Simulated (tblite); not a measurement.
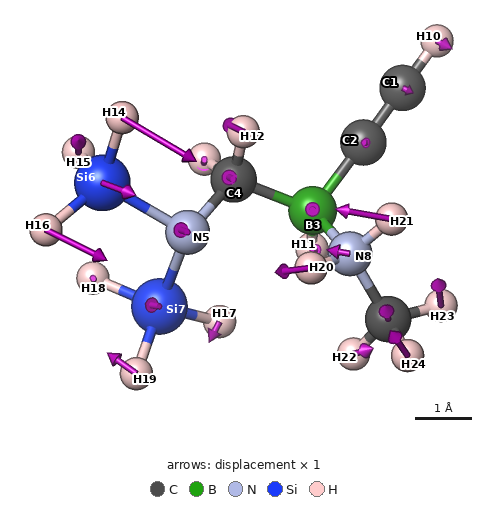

A relaxation of C₄H₁₅BN₂Si₂. The starting structure is drawn; purple arrows show the displacements, at their true length. The two geometries are superimposed by the best rigid fit.

Style: ball-and-stick. Shown face on.

Method: GFN2-xTB geometry optimisation, gas phase (tblite 0.8.0). 

Atoms of which element are displaced furthest, and by how much?

Hydrogen: up to 1.63 Å, against 0.82 Å for silicon.

Describe the change and its energy.

The atom that moves furthest after the best rigid fit is an H atom (1.63 Å). Largest moves by element: H 1.63 Å, Si 0.82 Å, C 0.67 Å, N 0.66 Å, B 0.37 Å. Near-neighbour distances that change, for instance: B–N 1.537 → 1.636 Å, N–Si 1.820 → 1.736 Å, B–C 1.574 → 1.645 Å, N–Si 1.800 → 1.731 Å. Among the angles between lasting bonds that change: Si–N–Si 103.9° → 125.1°, C–N–Si 104.7° → 116.1°, B–N–H 111.1° → 102.1°. Among other motions, groups turn about B–N by about 25°. Over 156 geometry steps the energy falls by 1.365 eV.

Run time: the GFN2-xTB geometry optimisation behind this (24 atoms in its input) took 3 s of wall time on one thread of Arm Neoverse N1, with a peak memory of 0.19 GiB. The host was shared with other jobs.
